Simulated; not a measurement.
Single-point calculation, with input and output: PbTe

System: PbTe (2 atoms in the cell).
Method: DFT, PBE, PAW with the program's default frozen-core files, scalar-relativistic, no spin polarisation.

Its volume is 0.62 times that of the source entry. It belongs to a series of runs on one base structure; here: volume scaled by 0.62, to set the pressure.

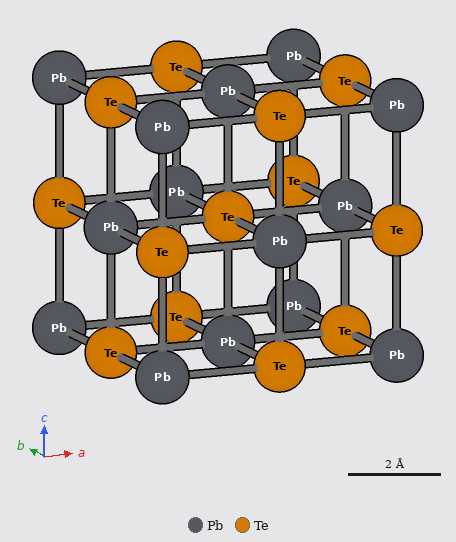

**Figure 1.** The structure as given in the input (ball-and-stick view of the cell 4 times as large as that of the calculation, set on its symmetry axes, seen slightly off an axis). Near neighbours in the crystal (not all of them lie inside the picture): Pb has 6 Te at 2.80 Å; Te has 6 Pb at 2.80 Å.

Input
```yaml
crystal:
  lattice:
    - [0.0, 2.7999519347, 2.7999519347]
    - [2.7999519347, 0.0, 2.7999519347]
    - [2.7999519347, 2.7999519347, 0.0]
  atoms:
    - { symbol: Pb, position: [0.0, 0.0, 0.0] }
    - { symbol: Te, position: [0.5, 0.5, 0.5] }
kpoints:
  mp_grid: { grid: [13, 13, 13] }
scf:
  occupations: { method: fermi_dirac, width: 0.08 }
hamiltonian:
  xc: pbe
  pseudopotentials: { kind: paw }
output:
  forces: true
  stress: true
  eigenvalues: true
```

Run as:
```bash
dft run input.yaml --threads 1 --pin off --max-ram 3584MiB --backend cpu --events-out ev --progress --plain --runs-dir out
```

What the program printed
```
Engine: dft, aarch64-unknown-linux-gnu
Pseudopotentials: kind: paw
Pseudopotential: Pb, paw, valence charge 14, recommended cutoff 420 eV (normal), Pb.paw
Pseudopotential: Te, paw, valence charge 16, recommended cutoff 420 eV (normal), Te.paw
Functional definition: PBE
  parameter kappa = 0.804
  parameter beta = 0.06672455060314922
  exchange = pbe_x(kappa = kappa, mu = beta*pi^2/3)
  correlation = pbe_c(beta = beta)
Crystal: 2 atoms, lattice volume = 43.902 Å³
Basis set: ecut = 420 eV, 869 PW (Γ), exchange–correlation on 54×54×54 points (8 copies of the dense FFT grid, shifted against one another)
Bands: 19, of which v1, the nominal top of the filled ones, is band 15 counted from 1 (14 counted from 0)
Symmetry: 48 space group operations
Space group: Fm-3m (ITA 225), of the structure as read, at distance tolerance 3.5e-5 Å
k-points: 84 of 2197
Non-local potential: Pb, projectors of the file, l = 0: 2, l = 1: 2, l = 2: 2, l = 3: 2
Non-local potential: Te, projectors of the file, l = 0: 2, l = 1: 2, l = 2: 2, l = 3: 2
PAW form: soft (Blöchl's): semilocal exchange-correlation on the pseudo side does not see the compensation charge
PAW one-centre angular grid: Pb, 590 points (default); XC on 64 Gauss nodes
PAW one-centre angular grid: Te, 590 points (default); XC on 64 Gauss nodes
Initial density: superposition of atomic densities (neutral atoms: chi_scale 0, normalization atom), corrected by the library's trained network
Initial wavefunctions: pseudopotential atomic-orbital guess
Functional: x = pbe(κ = 0.804, μ = 0.2195149727645171), c = pbe(β = 0.06672455060314922)
SCF iter   1: F=—  HF=-18884.251583 eV  |F-HF|=—  |Δ(HF+E_count)|=         —  Δρ=1.73e-3  dr2=1.57e-3  ethr=1.77e-3  ⟨swp⟩=6.1  Hψ=8517  notcnv=0
preconditioner: auto → Kerker (q_TF=auto, 2.561 Å⁻¹)  [metal: Δε(μ)=0.126 eV  Ē_g=16.517 eV  σ=0.080 eV  W_gap=0.36  n_scr=14 (ndim 8)  ℏωp=25.1 eV  f_vac=0.000  D(μ)=0.37/eV (n_scr^D=0)]
SCF iter   2: F=—  HF=-18884.249784 eV  |F-HF|=—  |Δ(HF+E_count)|=   1.80e-3  Δρ=1.10e-3  dr2=4.42e-4  ethr=5.22e-6  ⟨swp⟩=2.0  Hψ=3507  notcnv=0
SCF iter   3: F=—  HF=-18884.249840 eV  |F-HF|=—  |Δ(HF+E_count)|=   5.58e-5  Δρ=4.80e-4  dr2=1.20e-4  ethr=1.47e-6  ⟨swp⟩=1.1  Hψ=1603  notcnv=0
SCF iter   4: F=—  HF=-18884.249814 eV  |F-HF|=—  |Δ(HF+E_count)|=   2.51e-5  Δρ=1.29e-4  dr2=6.50e-6  ethr=4.01e-7  ⟨swp⟩=2.0  Hψ=1950  notcnv=0
SCF iter   5: F=—  HF=-18884.249817 eV  |F-HF|=—  |Δ(HF+E_count)|=   2.07e-6  Δρ=5.39e-5  dr2=1.41e-6  ethr=2.17e-8  ⟨swp⟩=2.1  Hψ=2089  notcnv=0
SCF iter   6: F=-18884.249817 eV  HF=-18884.249817 eV  |F-HF|=2.41e-8  |Δ(HF+E_count)|=   1.86e-8  Δρ=9.37e-6  dr2=5.76e-8  ethr=3.33e-10  ⟨swp⟩=4.8  Hψ=8770  notcnv=0
SCF 1 converged in 6 iterations: F = -18884.249817 eV  dr2 = 5.76e-8
  greatest PAW one-centre occupation: 0.998 electrons in one spin orbital (limit 2), on the Te atom at site 1 (counted from 0), in its partial waves of l = 2
SCF converged after 6 iterations
Free energy (F): -18884.249817 eV
Harris-Foulkes:  -18884.249817 eV  (|F-HF|=2.41e-8)
Internal energy: -18884.242010 eV  (E = F + TS)
E sigma→0 (E₀):  -18884.245913 eV
Entropy (-TS):   -0.007806 eV (-3.903 meV/atom)
Fermi energy:    17.153911 eV
--- Per-component energies (eV) ---
  E_band       = -119.225991
  E_kinetic    = 486.816713
  E_local      = -1712.755263  (includes V_loc(G=0)·N_el)
  E_nonlocal   = 41.385291
  E_hartree    = 1013.864269
  E_xc         = -352.498309
  E_vxc        = -246.603241  (∫ρ·V_xc dr)
  E_paw        = -15068.933097  (= ΣΔE_a)
  E_vpaw       = -715.791618  (= ΣTr[D̂ρ^β])
  E_aug_tail   = -0.000165  (compensation charges beyond the density's cutoff)
  E_ewald      = -3292.121449
  E_smearing   = -0.007806  (= −TS)
  E_closure    = 0.000000  (closes the sum)
  Σ components = -18884.249817   (vs F -18884.249817, Δ=0.00e0)
--- Forces (eV/Å), atoms counted from 1 ---
  atom   1  Pb    -0.00000000     0.00000000     0.00000000
  atom   2  Te     0.00000000     0.00000000    -0.00000000
  max |Σ_I F_I| component: 2.49e-29 eV/Å
--- Stress (GPa, compression-positive) ---
       53.835008       0.000000      -0.000000
        0.000000      53.835008       0.000000
       -0.000000      -0.000000      53.835008
  P = ⅓ Tr σ = 53.8350 GPa (538.350 kbar)
--- Band table (eV; the first three rows and the last of 84) ---
  k-point 0: bands = ["-21.0061", "-21.0061", "-20.9804", "-20.9804", "-20.9804", "-0.9575", "-0.9575", "-0.9067", "-0.9067", "-0.9067", "0.5448", "13.2796", "13.9279", "13.9279", "13.9279", "21.5204", "21.5204", "21.5204", "21.9113"]
  k-point 1: bands = ["-21.0059", "-21.0059", "-20.9803", "-20.9802", "-20.9802", "-0.9635", "-0.9635", "-0.9075", "-0.9029", "-0.9029", "0.6306", "12.1104", "13.9597", "13.9597", "14.9454", "20.7786", "21.0395", "21.0395", "21.6437"]
  k-point 2: bands = ["-21.0054", "-21.0054", "-20.9799", "-20.9795", "-20.9795", "-0.9818", "-0.9818", "-0.9103", "-0.8906", "-0.8906", "0.8878", "10.6165", "14.0562", "14.0562", "15.9463", "19.8449", "20.1320", "20.1320", "21.5565"]
  k-point 83: bands = ["-21.0069", "-21.0021", "-20.9782", "-20.9770", "-20.9727", "-1.3171", "-1.0006", "-0.8930", "-0.8693", "-0.7755", "4.8375", "6.7995", "9.8046", "9.9233", "16.2660", "18.4666", "21.1521", "22.0847", "25.6610"]
```

Summary

```csv
quantity,value
outcome,converged
space group (tolerance 0.01 Å),Fm-3m (225)
electrons treated,30
free energy,−18884.2498 eV
Fermi energy,17.154 eV
pressure,53.84 GPa
largest force (length of the vector),under 0.001 eV/Å
hardware,"1 thread of Arm Neoverse V1, 24 GiB of memory available, shared host"
wall time,4 s
peak memory,0.35 GiB
```

Notes

Spin–orbit coupling is left out, which matters for Pb. The cell is under a pressure of 54 GPa at this level, so it is not at its equilibrium volume.
